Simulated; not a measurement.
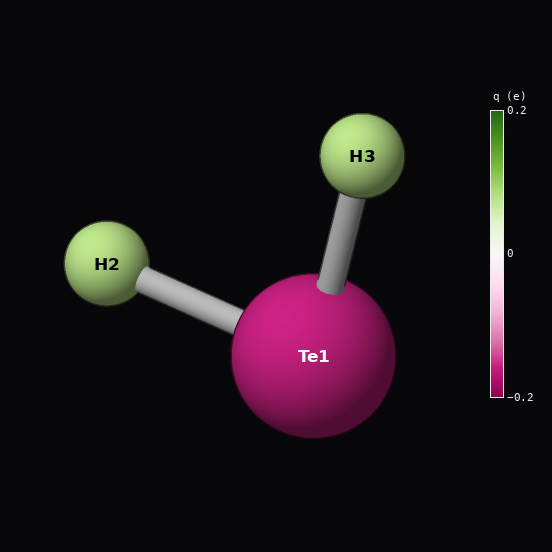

Atoms are coloured by their Mulliken charges. The geometry was computed by an optimisation with PBE0-D4/def2-TZVP. No frequency run is at hand to confirm it as a minimum. Method: RKS PBE0-D4/def2-TZVP, core potentials on Te.

List the Mulliken charges.

```
atom  value (e)
 Te1      −0.16
  H2       0.08
  H3       0.08
```

Mulliken values depend strongly on the basis set and can even reverse the polarity of a bond.

Run time: the PBE0-D4/def2-TZVP relaxation behind this (3 atoms in its input) took 1.2 s of wall time on 4 threads of Arm Neoverse V1. The host was shared, so the time is rough. The program was a development build.
